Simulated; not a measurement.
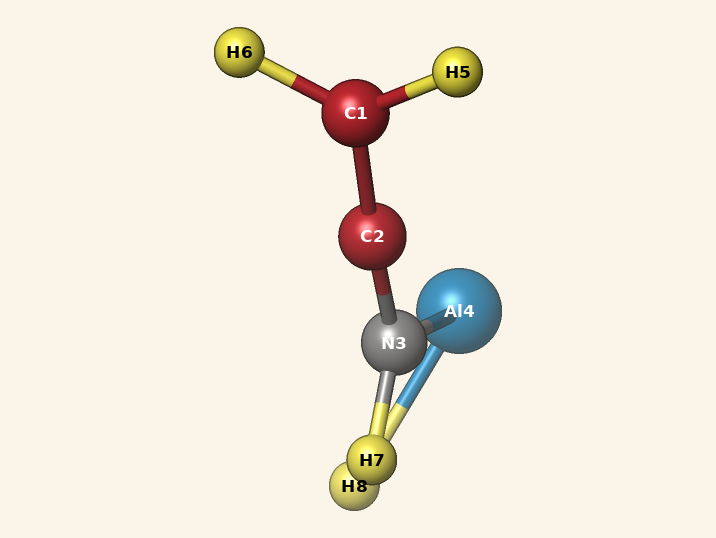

Al4 lies behind N3. The molecule seen a little off the N3–Al4 bond, N3 in front. Depth is shown by fading: the farther an atom, the more it takes the colour of the background. The computed structure is the end point of a PBE0-D4/def2-TZVP optimisation. No frequency run is at hand to confirm it as a minimum.

What is the torsion angle C2–N3–Al4–H8? The sign is positive where the front bond must turn clockwise to cover the back bond.

Answer. −150°, antiperiplanar (anti).

Run time: the PBE0-D4/def2-TZVP run behind this (8 atoms in its input) needed 61 s of wall time on 2 threads of Intel Xeon Platinum 8259CL. The host was shared, so the time is rough. The program was a development build.
